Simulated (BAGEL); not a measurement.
# AlNH2Cl (SMILES [NH2][Al][Cl]): UHF/3-21G (density fitting with qzvpp-jkfit)

What is the vertical doublet–quartet gap of AlNH2Cl at UHF/3-21G (density fitting with qzvpp-jkfit)? 

Program for the calculation: BAGEL 1.2.2.

2 further runs of the same task are left out: 2 that didn't finish. Runs told in other sessions of the task aren't counted.

**1. Starting point**

AlNH2Cl: 5 atoms, total charge 0, spin state doublet. As SMILES, `[NH2][Al][Cl]`. Geometry: relaxed at PBE0-D4/def2-TZVP. This is one conformer, not always the lowest.

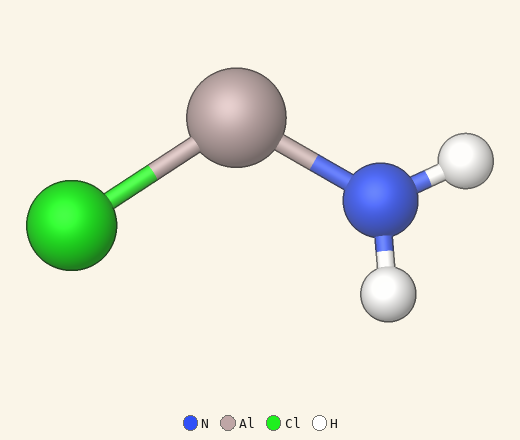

Viewed from a chosen angle; nitrogen blue, aluminium light grey, chlorine green, hydrogen white.

**2. A single-point energy at UHF/3-21G (density fitting with qzvpp-jkfit)**

Input file calc.json:

```json
{ "bagel" : [

{
  "title" : "molecule",
  "basis" : "3-21g",
  "df_basis" : "qzvpp-jkfit",
  "angstrom" : true,
  "geometry" : [
    { "atom" : "N", "xyz" : [   -0.549400,    0.461700,   -0.232000 ] },
    { "atom" : "Al", "xyz" : [    0.402600,   -0.291600,    1.049100 ] },
    { "atom" : "Cl", "xyz" : [    1.907000,   -1.649700,    0.440800 ] },
    { "atom" : "H", "xyz" : [   -1.293600,    1.123300,   -0.083500 ] },
    { "atom" : "H", "xyz" : [   -0.416600,    0.282700,   -1.215900 ] }
  ]
},
{
  "title" : "uhf",
  "nopen" : 1
},
{
  "title" : "print",
  "file" : "orbitals.molden",
  "orbitals" : true
}

]}
```

Command:

```bash
$ BAGEL_NUM_THREADS=1 BAGEL calc.json > calc.out
```

Log:

```text
* using 1 threads per process

  ===============================================================
  ===============================================================

  *** Geometry ***

  { "atom" : "N", "xyz" : [     -1.038216,      0.872487,     -0.438416 ] },
  { "atom" : "Al", "xyz" : [      0.760804,     -0.551044,      1.982512 ] },
  { "atom" : "Cl", "xyz" : [      3.603708,     -3.117481,      0.832991 ] },
  { "atom" : "H", "xyz" : [     -2.444550,      2.122729,     -0.157792 ] },
  { "atom" : "H", "xyz" : [     -0.787260,      0.534226,     -2.297718 ] },

  Number of auxiliary basis functions:      369

  Since a DF basis is specified, we compute 2- and 3-index integrals:
    o Being stored without compression. Storage requirement is 0.004 GB

  Number of basis functions:       39
  Number of electrons      :       39

    * METHOD: MOLECULE                             0.07

  *** Open-shell HF ***

  === Nuclear Repulsion ===
   119.5241693344

      * DIIS with orbital gradients will be used.

  === UHF iteration (3-21g) ===
      0       -753.14075546          0.06320761           0.02
      1       -753.24195798          0.03732179           0.02
      2       -753.26934181          0.02303014           0.02
      3       -753.28261753          0.00120735           0.02
      4       -753.28316057          0.00047466           0.02
      5       -753.28326179          0.00014852           0.02
      6       -753.28328193          0.00003857           0.02
      7       -753.28328659          0.00001912           0.02
      8       -753.28328808          0.00000853           0.02
      9       -753.28328846          0.00000418           0.02
     10       -753.28328851          0.00000191           0.02
     11       -753.28328853          0.00000079           0.02
     12       -753.28328853          0.00000038           0.02
     13       -753.28328853          0.00000016           0.02
     14       -753.28328853          0.00000008           0.02
     15       -753.28328853          0.00000004           0.02
     16       -753.28328853          0.00000002           0.02
     17       -753.28328853          0.00000001           0.02
    * SCF iteration converged.

    * S^2 (UHF) is 0.7542

    * Permanent dipole moment:
           (    1.152275,    -1.019958,    -0.151103) a.u.

    * METHOD: UHF                                  0.44

    * METHOD: PRINT                                0.00

  ===============================================================
```

Wall time 0.66 s (1 thread of Arm Neoverse V2, shared host).

**3. The quartet at the same level**

Input file hf.json:

```json
{ "bagel": [

{
  "title": "molecule",
  "basis": "3-21g",
  "df_basis": "qzvpp-jkfit",
  "angstrom": "true",
  "geometry": [
    { "atom": "N", "xyz": [      -0.549400,       0.461700,      -0.232000 ] },
    { "atom": "Al", "xyz": [       0.402600,      -0.291600,       1.049100 ] },
    { "atom": "Cl", "xyz": [       1.907000,      -1.649700,       0.440800 ] },
    { "atom": "H", "xyz": [      -1.293600,       1.123300,      -0.083500 ] },
    { "atom": "H", "xyz": [      -0.416600,       0.282700,      -1.215900 ] }
  ]
},

{
  "title": "uhf",
  "nopen": 3
},

{
  "title": "print",
  "file": "orbitals.molden",
  "orbitals": "true"
}

]}
```

Command:

```bash
$ BAGEL_NUM_THREADS=1 BAGEL hf.json > hf.out
```

Log:

```text
* using 1 threads per process

  ===============================================================
  ===============================================================

  *** Geometry ***

  { "atom" : "N", "xyz" : [     -1.038216,      0.872487,     -0.438416 ] },
  { "atom" : "Al", "xyz" : [      0.760804,     -0.551044,      1.982512 ] },
  { "atom" : "Cl", "xyz" : [      3.603708,     -3.117481,      0.832991 ] },
  { "atom" : "H", "xyz" : [     -2.444550,      2.122729,     -0.157792 ] },
  { "atom" : "H", "xyz" : [     -0.787260,      0.534226,     -2.297718 ] },

  Number of auxiliary basis functions:      369

  Since a DF basis is specified, we compute 2- and 3-index integrals:
    o Being stored without compression. Storage requirement is 0.004 GB

  Number of basis functions:       39
  Number of electrons      :       39

    * METHOD: MOLECULE                             0.07

  *** Open-shell HF ***

  === Nuclear Repulsion ===
   119.5241693344

      * DIIS with orbital gradients will be used.

  === UHF iteration (3-21g) ===
      0       -753.06724724          0.02676702           0.02
      1       -753.13044327          0.00763892           0.02
      2       -753.13851559          0.00279968           0.02
      3       -753.14000989          0.00111933           0.02
      4       -753.14057054          0.00021272           0.02
      5       -753.14063460          0.00005667           0.02
      6       -753.14064269          0.00002703           0.02
      7       -753.14064486          0.00001317           0.02
      8       -753.14064540          0.00000307           0.02
      9       -753.14064541          0.00000094           0.02
     10       -753.14064541          0.00000032           0.02
     11       -753.14064541          0.00000012           0.02
     12       -753.14064541          0.00000005           0.02
     13       -753.14064541          0.00000002           0.02
     14       -753.14064541          0.00000001           0.02
    * SCF iteration converged.

    * S^2 (UHF) is 3.7590

    * Permanent dipole moment:
           (    2.307613,    -1.926210,     1.527551) a.u.

    * METHOD: UHF                                  0.36

    * METHOD: PRINT                                0.00

  ===============================================================
```

Run time: 0.58 s. Hardware: 1 thread of Arm Neoverse V2, shared host.

**4. What came out**

At UHF/3-21G (density fitting with qzvpp-jkfit):

| quantity | value |
| --- | --- |
| doublet: total energy | -753.28329 Eh |
| doublet: dipole moment | 3.93 D |
| doublet: ⟨S²⟩ | 0.754 |
| quartet: total energy | -753.14065 Eh |
| quartet: dipole moment | 8.57 D |
| quartet: ⟨S²⟩ | 3.759 |
| vertical energy of the quartet above the doublet | 3.882 eV |

At this shape the quartet lies 3.88 eV (375 kJ/mol) above the doublet.
